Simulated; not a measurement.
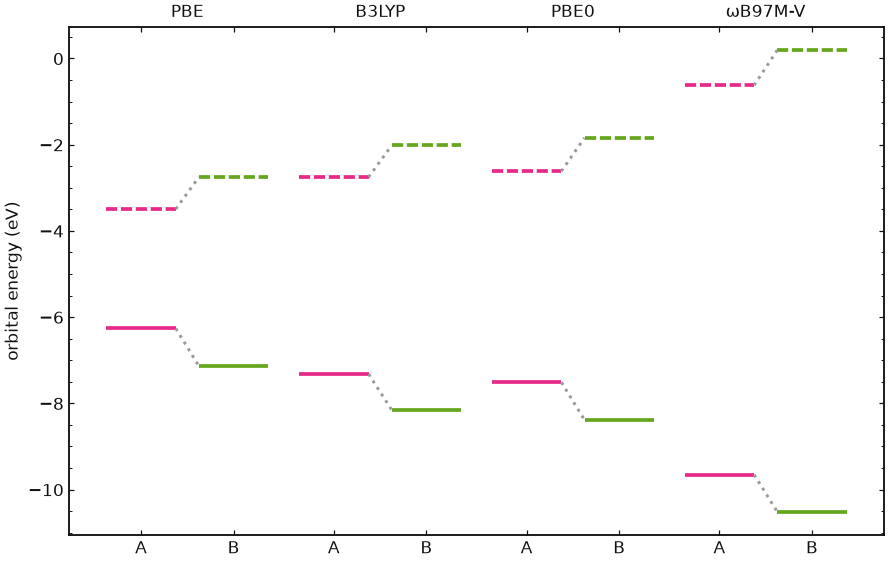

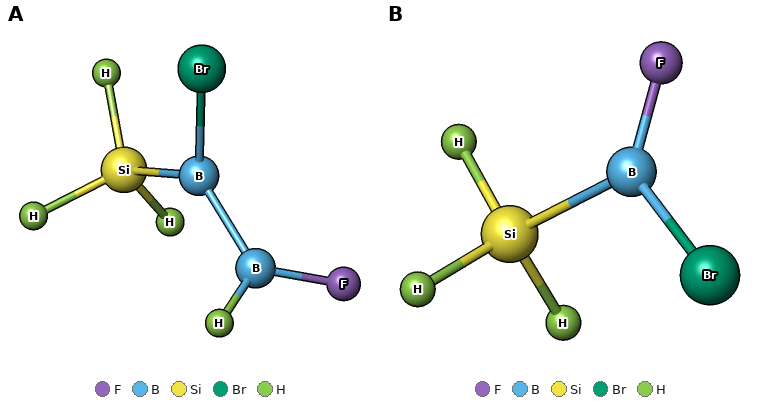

One change: A, B₂SiH₄BrF (SMILES FBB([SiH3])Br), becomes B, BSiH₃BrF (SMILES FB([SiH3])Br). BHF (bound through B) on B is replaced by F. HOMO (solid) and LUMO (dashed) computed in def2-TZVPP at PBE0-D4/def2-TZVP geometries, both minima by their frequencies, gas phase. Empty levels above zero depend strongly on the basis.

**What does the change do to HOMO and LUMO?**

PBE: the HOMO falls by 0.88 eV, the LUMO rises by 0.74 eV, and the separation goes from 2.77 to 4.39 eV. B3LYP: the HOMO falls by 0.83 eV, the LUMO rises by 0.74 eV, and the separation goes from 4.57 to 6.14 eV. PBE0: the HOMO falls by 0.87 eV, the LUMO rises by 0.77 eV, and the separation goes from 4.90 to 6.54 eV. ωB97M-V: the HOMO falls by 0.86 eV, the LUMO rises by 0.82 eV, and the separation goes from 9.03 to 10.71 eV.

**Do the functionals agree on the effect?**

They agree on the direction for both levels; the HOMO shift lies between −0.88 and −0.83 eV and the LUMO shift between 0.74 and 0.82 eV, while the separations themselves differ by up to 6.3 eV between functionals.

Caveats: one conformer of each flexible molecule.
